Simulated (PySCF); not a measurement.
# One shape, several levels: C3H8GeO (SMILES [GeH3][O]C1CC1)

Wanted: a comparison of 6 runs (HF/3-21G, HF/def2-SVP, B3LYP/6-31G*, B3LYP/def2-SVP, PBE0/def2-SVP, MP2/cc-pVDZ) of C3H8GeO. 

The calculation is run with PySCF 2.14.0.

## Step 1: The structure to begin with

The species is C3H8GeO (13 atoms), meant as a singlet with charge 0. SMILES: `[GeH3][O]C1CC1`. The shape comes from GFN2-xTB, which is rough for such elements, and wasn't checked as a minimum. This is one conformer, not always the lowest.

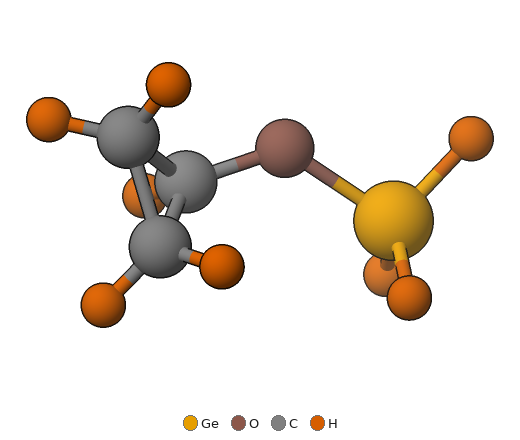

Viewed from a chosen angle; germanium amber, oxygen brown, carbon grey, hydrogen orange.

## Step 2: Energy and forces at HF/3-21G (run 1)

File run.py:

```python
from pyscf import gto

molecule = gto.M(
    atom='''
Ge    -2.142360     0.597670     0.074680
O     -0.565640     0.440860     0.808080
C      0.434240    -0.479450     0.514060
C      1.077590    -0.496840    -0.837590
C      1.827530     0.039800     0.347950
H     -2.615040     1.826340     0.766510
H     -2.025660     0.765750    -1.415530
H     -2.992330    -0.607210     0.374230
H      0.302850    -1.429990     1.022990
H      0.718790     0.219100    -1.562630
H      1.373230    -1.446420    -1.256980
H      2.644260    -0.537450     0.752850
H      1.962550     1.107830     0.411380
''',
    max_memory=1860,
    verbose=4,
    basis='3-21g',
)

myscf = molecule.RHF()
myscf.conv_tol = 1e-10
myscf.kernel()
if not myscf.converged:
    myscf = myscf.newton().run(myscf.mo_coeff, myscf.mo_occ)

e_tot = myscf.e_tot
print('E(%s) = %.9f' % ('HF', e_tot))
grad = myscf.nuc_grad_method().kernel()
dip = myscf.dip_moment()
pop, q = myscf.mulliken_pop()
```

Run with:

```bash
$ OMP_NUM_THREADS=1 python run.py
```

Log:

```text
PySCF version 2.14.0

[... 67 lines left out ...]
converged SCF energy = -2257.35216851364
[... 12 lines left out ...]
Dipole moment(X, Y, Z, Debye): -0.57191, -0.87122, -1.17745
[... 49 lines left out ...]
pop of  3 C 3pz           0.32407
pop of  4 C 1s            1.98826
pop of  4 C 2s            0.35767
pop of  4 C 3s            1.08091
pop of  4 C 2px           0.55138
pop of  4 C 2py           0.56570
pop of  4 C 2pz           0.53186
pop of  4 C 3px           0.36528
pop of  4 C 3py           0.56679
pop of  4 C 3pz           0.44476
pop of  5 H 1s            0.43239
pop of  5 H 2s            0.77733
pop of  6 H 1s            0.42773
pop of  6 H 2s            0.80726
pop of  7 H 1s            0.42764
pop of  7 H 2s            0.80559
pop of  8 H 1s            0.48079
pop of  8 H 2s            0.30647
pop of  9 H 1s            0.46682
pop of  9 H 2s            0.29658
pop of  10 H 1s           0.46989
pop of  10 H 2s           0.30702
pop of  11 H 1s           0.47097
pop of  11 H 2s           0.30703
pop of  12 H 1s           0.46636
pop of  12 H 2s           0.28658
 ** Mulliken atomic charges  **
charge of    0Ge =      1.18806
charge of    1O =     -0.82688
charge of    2C =      0.11692
charge of    3C =     -0.48901
charge of    4C =     -0.45262
charge of    5H =     -0.20972
charge of    6H =     -0.23500
charge of    7H =     -0.23323
charge of    8H =      0.21274
charge of    9H =      0.23660
charge of   10H =      0.22310
charge of   11H =      0.22200
charge of   12H =      0.24706
```

Wall time 4.8 s (1 thread of Intel Xeon at 2.70GHz, shared host); peak memory 0.15 GiB.

## Step 3: Energy and gradient at HF/def2-SVP (run 2)

File calc.py:

```python
import pyscf.grad
from pyscf import gto

molecule = gto.M(
    atom='''
Ge    -4.048474     1.129433     0.141125
O     -1.068905     0.833105     1.527050
C      0.820595    -0.906029     0.971433
C      2.036350    -0.938892    -1.582816
C      3.453531     0.075211     0.657530
H     -4.941709     3.451282     1.448494
H     -3.827943     1.447058    -2.674964
H     -5.654684    -1.147461     0.707192
H      0.572304    -2.702289     1.933171
H      1.358316     0.414039    -2.952943
H      2.595029    -2.733338    -2.375348
H      4.996927    -1.015633     1.422680
H      3.708682     2.093495     0.777396
''',
    max_memory=1860,
    verbose=3,
    basis='def2-svp',
    unit='bohr',
    charge=0,
)

myscf = molecule.RHF()
myscf.conv_tol = 1e-10
myscf.kernel()
if not myscf.converged:
    myscf = myscf.newton().run(myscf.mo_coeff, myscf.mo_occ)

e_final = myscf.e_tot
print('Final energy', e_final)
grad = myscf.Gradients().kernel()
dip = myscf.dip_moment()
pop, q = myscf.mulliken_pop()
```

Run with:

```bash
$ OMP_NUM_THREADS=1 python calc.py
```

Log:

```text
converged SCF energy = -2268.04564845226
Final energy -2268.0456484522556
[... 8 lines left out ...]
Dipole moment(X, Y, Z, Debye): -0.42210, -0.75581, -0.98879
[... 103 lines left out ...]
pop of  7 H 2pz           0.00110
pop of  8 H 1s            0.76884
pop of  8 H 2s            0.16511
pop of  8 H 2px           0.00210
pop of  8 H 2py           0.01489
pop of  8 H 2pz           0.00725
pop of  9 H 1s            0.75363
pop of  9 H 2s            0.15632
pop of  9 H 2px           0.00586
pop of  9 H 2py           0.01033
pop of  9 H 2pz           0.00959
pop of  10 H 1s           0.75758
pop of  10 H 2s           0.16006
pop of  10 H 2px          0.00551
pop of  10 H 2py          0.01534
pop of  10 H 2pz          0.00493
pop of  11 H 1s           0.75859
pop of  11 H 2s           0.16154
pop of  11 H 2px          0.01199
pop of  11 H 2py          0.00749
pop of  11 H 2pz          0.00644
pop of  12 H 1s           0.75170
pop of  12 H 2s           0.15597
pop of  12 H 2px          0.00312
pop of  12 H 2py          0.01866
pop of  12 H 2pz          0.00406
 ** Mulliken atomic charges  **
charge of    0Ge =      0.92338
charge of    1O =     -0.74349
charge of    2C =      0.20624
charge of    3C =     -0.12072
charge of    4C =     -0.08489
charge of    5H =     -0.14572
charge of    6H =     -0.15937
charge of    7H =     -0.15853
charge of    8H =      0.04181
charge of    9H =      0.06427
charge of   10H =      0.05658
charge of   11H =      0.05396
charge of   12H =      0.06648
```

Wall time 31 s (1 thread of Intel Xeon at 2.70GHz, shared host); peak memory 0.38 GiB.

Runs 3 to 4 aren't shown in full; the table further down has their settings and results.

## Step 4: Energy and gradient at PBE0/def2-SVP (run 5)

File input.py:

```python
# [GeH3][O]C1CC1
from pyscf import gto, dft

mol = gto.Mole()
mol.atom = [
    ('Ge', (-2.142360, 0.597670, 0.074680)),
    ('O', (-0.565640, 0.440860, 0.808080)),
    ('C', (0.434240, -0.479450, 0.514060)),
    ('C', (1.077590, -0.496840, -0.837590)),
    ('C', (1.827530, 0.039800, 0.347950)),
    ('H', (-2.615040, 1.826340, 0.766510)),
    ('H', (-2.025660, 0.765750, -1.415530)),
    ('H', (-2.992330, -0.607210, 0.374230)),
    ('H', (0.302850, -1.429990, 1.022990)),
    ('H', (0.718790, 0.219100, -1.562630)),
    ('H', (1.373230, -1.446420, -1.256980)),
    ('H', (2.644260, -0.537450, 0.752850)),
    ('H', (1.962550, 1.107830, 0.411380)),
]
mol.max_memory = 1860
mol.basis = 'def2-svp'
mol.verbose = 3
mol.build()

calc0 = dft.RKS(mol, xc='pbe0')
calc0.conv_tol = 1e-10
calc0.grids.level = 5
calc0.kernel()
if not calc0.converged:
    calc0 = calc0.newton().run(calc0.mo_coeff, calc0.mo_occ)

etot = calc0.e_tot
print('E(%s) = %.9f' % ('PBE0', etot))
grad = calc0.nuc_grad_method().kernel()
dip = calc0.dip_moment()
pop, q = calc0.mulliken_pop()
```

Run with:

```bash
$ OMP_NUM_THREADS=1 python input.py
```

Log:

```text
converged SCF energy = -2270.428687754
[... 9 lines left out ...]
Dipole moment(X, Y, Z, Debye): -0.33250, -0.62760, -0.84048
[... 103 lines left out ...]
pop of  7 H 2pz           0.00133
pop of  8 H 1s            0.75389
pop of  8 H 2s            0.18120
pop of  8 H 2px           0.00289
pop of  8 H 2py           0.01238
pop of  8 H 2pz           0.00716
pop of  9 H 1s            0.73959
pop of  9 H 2s            0.17155
pop of  9 H 2px           0.00642
pop of  9 H 2py           0.00934
pop of  9 H 2pz           0.00863
pop of  10 H 1s           0.74362
pop of  10 H 2s           0.17456
pop of  10 H 2px          0.00615
pop of  10 H 2py          0.01289
pop of  10 H 2pz          0.00532
pop of  11 H 1s           0.74454
pop of  11 H 2s           0.17586
pop of  11 H 2px          0.01046
pop of  11 H 2py          0.00723
pop of  11 H 2pz          0.00676
pop of  12 H 1s           0.73828
pop of  12 H 2s           0.17187
pop of  12 H 2px          0.00408
pop of  12 H 2py          0.01523
pop of  12 H 2pz          0.00504
 ** Mulliken atomic charges  **
charge of    0Ge =      0.57470
charge of    1O =     -0.51093
charge of    2C =      0.10316
charge of    3C =     -0.11376
charge of    4C =     -0.08338
charge of    5H =     -0.07206
charge of    6H =     -0.09201
charge of    7H =     -0.09081
charge of    8H =      0.04248
charge of    9H =      0.06448
charge of   10H =      0.05747
charge of   11H =      0.05515
charge of   12H =      0.06551
```

It took 84 s on 1 thread of Intel Xeon at 2.70GHz, shared host; peak memory 1.4 GiB.

## Step 5: Energy and gradient at MP2/cc-pVDZ (run 6)

File run.py:

```python
from pyscf import gto, scf, mp

system = gto.Mole()
system.atom = '''
Ge      -2.142360       0.597670       0.074680
O       -0.565640       0.440860       0.808080
C        0.434240      -0.479450       0.514060
C        1.077590      -0.496840      -0.837590
C        1.827530       0.039800       0.347950
H       -2.615040       1.826340       0.766510
H       -2.025660       0.765750      -1.415530
H       -2.992330      -0.607210       0.374230
H        0.302850      -1.429990       1.022990
H        0.718790       0.219100      -1.562630
H        1.373230      -1.446420      -1.256980
H        2.644260      -0.537450       0.752850
H        1.962550       1.107830       0.411380
'''
system.max_memory = 1860
system.verbose = 4
system.spin = 0
system.charge = 0
system.basis = 'cc-pvdz'
system.build()

mf = scf.RHF(system)
mf.conv_tol = 1e-10
mf.kernel()
if not mf.converged:
    mf = mf.newton().run(mf.mo_coeff, mf.mo_occ)

pt = mp.MP2(mf, frozen=13).run()
energy = pt.e_tot
print('Final energy', energy)
grad = pt.nuc_grad_method().kernel()
dip = mf.dip_moment()
pop, q = mf.mulliken_pop()
```

Run with:

```bash
$ OMP_NUM_THREADS=1 python run.py
```

Log:

```text
PySCF version 2.14.0

[... 67 lines left out ...]
converged SCF energy = -2268.42743555377
[... 8 lines left out ...]
Final energy -2269.1455584441283
[... 8 lines left out ...]
Dipole moment(X, Y, Z, Debye): -0.45747, -0.70704, -0.94438
[... 98 lines left out ...]
pop of  7 H 2pz           0.00141
pop of  8 H 1s            0.76916
pop of  8 H 2s            0.17442
pop of  8 H 2px           0.00334
pop of  8 H 2py           0.01800
pop of  8 H 2pz           0.00935
pop of  9 H 1s            0.75581
pop of  9 H 2s            0.16267
pop of  9 H 2px           0.00756
pop of  9 H 2py           0.01245
pop of  9 H 2pz           0.01221
pop of  10 H 1s           0.75944
pop of  10 H 2s           0.16602
pop of  10 H 2px          0.00712
pop of  10 H 2py          0.01821
pop of  10 H 2pz          0.00692
pop of  11 H 1s           0.76058
pop of  11 H 2s           0.16665
pop of  11 H 2px          0.01486
pop of  11 H 2py          0.00930
pop of  11 H 2pz          0.00824
pop of  12 H 1s           0.75433
pop of  12 H 2s           0.16161
pop of  12 H 2px          0.00473
pop of  12 H 2py          0.02208
pop of  12 H 2pz          0.00558
 ** Mulliken atomic charges  **
charge of    0Ge =      0.83560
charge of    1O =     -0.67324
charge of    2C =      0.17171
charge of    3C =     -0.08643
charge of    4C =     -0.04699
charge of    5H =     -0.12516
charge of    6H =     -0.14335
charge of    7H =     -0.14152
charge of    8H =      0.02574
charge of    9H =      0.04930
charge of   10H =      0.04229
charge of   11H =      0.04037
charge of   12H =      0.05167
```

Wall time 55 s (1 thread of Intel Xeon at 2.70GHz, shared host); peak memory 1.7 GiB.

## Step 6: All runs side by side

```
run                               level  Cartesian functions  integration grid   energy (Eh)  dipole moment (D) of the reference  HOMO energy (eV)  LUMO energy (eV)  wall time
  1                            HF/3-21G                   no                 –  -2257.352169                                1.57            -10.34              4.17      4.8 s
  2                         HF/def2-SVP                   no                 –  -2268.045648                                1.31            -10.63              3.99       31 s
  3  B3LYP/6-31G* (Cartesian functions)                  yes                 5  -2271.076142                                1.09             -6.86              0.41       71 s
  4                      B3LYP/def2-SVP                   no                 5  -2270.959831                                1.07             -7.05              0.52       78 s
  5                       PBE0/def2-SVP                   no                 5  -2270.428688                                1.10             -7.32              0.74       84 s
  6                         MP2/cc-pVDZ                   no                 –  -2269.145558                                1.27            -10.49              3.94       55 s
```

## Step 7: What came out

| quantity | value |
| --- | --- |
| run 6: total energy | -2269.14556 Eh |
| run 6: dipole moment (Hartree–Fock density) | 1.27 D |
| run 6: HOMO energy (Hartree–Fock orbitals) | -10.49 eV |
| run 6: LUMO energy (Hartree–Fock orbitals) | 3.94 eV |
| run 6: HOMO–LUMO gap (Hartree–Fock orbitals) | 14.43 eV |
| run 6: correlation energy (13 core orbitals frozen) | -718.1 mEh |
| run 6: largest force on an atom | 1.800 eV/Å |

**Reading.** Over runs 1, 2, 3, 4, 5 the dipole moment (its size) runs from 1.07 D (B3LYP/def2-SVP) to 1.57 D (HF/3-21G). The two ends differ in method and basis. Over runs 1, 2, 3, 4, 5 the HOMO–LUMO gap runs from 7.26 eV (B3LYP/6-31G*) to 14.61 eV (HF/def2-SVP). Totals of different functionals can't be ranked against each other. All runs together took 5.4 min, the longest 84 s.
